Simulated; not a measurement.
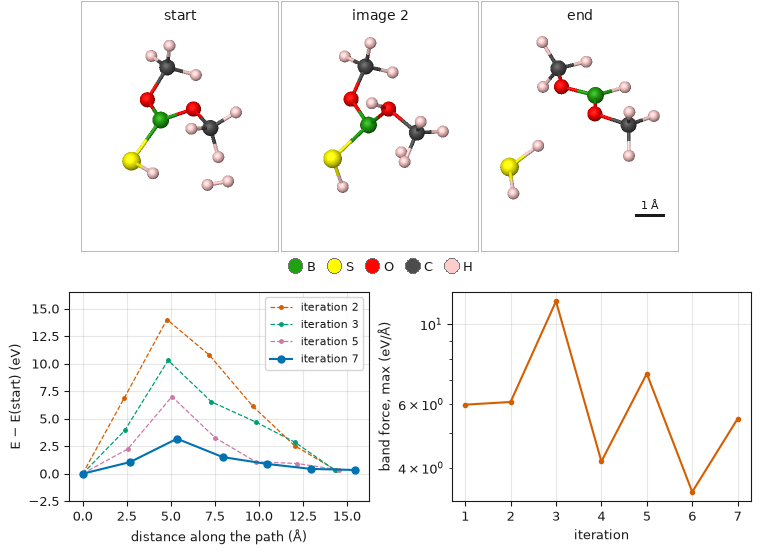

A search for the minimum-energy path of C₂H₉BO₂S, made up of C₂H₇BO₂S and H2 by the nudged elastic band. Images are numbered from 0 (start) to 6 (end). The plot follows the band through its iterations. The picture is a ball-and-stick view, seen from a free direction.

Method: RKS PBE0-D4/def2-SVP.

Input file:
```yaml
crystal:
  periodic: [false, false, false]
  atoms:
    - {symbol: B, position_ang: [0.136815, -0.782807, -0.204833]}
    - {symbol: S, position_ang: [1.525946, -1.786195, 0.437830]}
    - {symbol: O, position_ang: [-0.143151, -0.989417, -1.513080]}
    - {symbol: C, position_ang: [-1.185605, -0.272651, -2.145496]}
    - {symbol: O, position_ang: [-0.598542, 0.113038, 0.503040]}
    - {symbol: C, position_ang: [-0.390946, 0.423020, 1.858807]}
    - {symbol: H, position_ang: [2.380058, 1.307911, -0.160197]}
    - {symbol: H, position_ang: [2.192689, 2.031373, -0.166621]}
    - {symbol: H, position_ang: [1.498865, -1.324686, 1.695996]}
    - {symbol: H, position_ang: [-1.220651, -0.599255, -3.184370]}
    - {symbol: H, position_ang: [-1.000604, 0.803909, -2.110987]}
    - {symbol: H, position_ang: [-2.148584, -0.475446, -1.670146]}
    - {symbol: H, position_ang: [-0.517083, -0.459928, 2.493104]}
    - {symbol: H, position_ang: [0.605622, 0.844740, 2.021571]}
    - {symbol: H, position_ang: [-1.134931, 1.166393, 2.145483]}
basis:
  gaussian: {orbitals: def2-SVP}
hamiltonian: {xc: pbe0, dispersion: d4}
neb:
  images: 5
  climbing: true
  max_iterations: 30
  initial_path: idpp
  final_atoms:
    - {symbol: B, position_ang: [-0.583576, 0.491803, -0.115793]}
    - {symbol: S, position_ang: [2.387450, -2.146885, -0.113727]}
    - {symbol: O, position_ang: [-0.483066, -0.361208, -1.155327]}
    - {symbol: C, position_ang: [-0.805636, 0.026299, -2.470697]}
    - {symbol: O, position_ang: [-0.213988, 0.015372, 1.097404]}
    - {symbol: C, position_ang: [-0.254846, 0.821470, 2.252536]}
    - {symbol: H, position_ang: [3.035659, -2.349671, 1.043073]}
    - {symbol: H, position_ang: [-0.978967, 1.620891, -0.252914]}
    - {symbol: H, position_ang: [-0.898855, 0.348604, 2.997013]}
    - {symbol: H, position_ang: [0.082359, -0.067559, -3.099392]}
    - {symbol: H, position_ang: [-1.165198, 1.058850, -2.511098]}
    - {symbol: H, position_ang: [-1.580958, -0.637608, -2.858676]}
    - {symbol: H, position_ang: [0.752608, 0.910143, 2.665418]}
    - {symbol: H, position_ang: [-0.638158, 1.821777, 2.031571]}
    - {symbol: H, position_ang: [1.345072, -1.552279, 0.490706]}
```

Run as
```bash
dft run in.yaml --threads 2 --pin off --events-out ev --progress --plain --max-ram 20480MiB --backend cpu
```

**Judge this run.**

The result isn't final. The run hit its time limit after 7 iterations, unconverged. The largest component of the band force went from 6 to 5.5 eV/Å. The barrier read from it is provisional: over the last two iterations the highest image moved from 7.01 eV to 3.18 eV. The largest force component is 0.57 eV/Å at the start and 0.47 eV/Å at the end; unless such forces sit on atoms held in place, that end is no minimum, and the barrier measured from it can be far off. The settings are unsound (end atoms swapped), so the numbers of this run aren't to be trusted. The first iteration put the highest image at 17.58 eV. The highest point, image 2, lies 3.18 eV above the start and 2.84 eV above the end; the end is at +0.34 eV relative to the start.

Limits of the set-up: the start holds two separate molecules, 2.9 Å apart at their closest, whose relative position is a soft coordinate.

Time and hardware: a run of the calculation behind this (15 atoms in its input) was stopped at its time limit after 2.5 min of wall time on 2 threads of AMD EPYC 7R13. The host was shared, so the time is rough. The program was a development build.
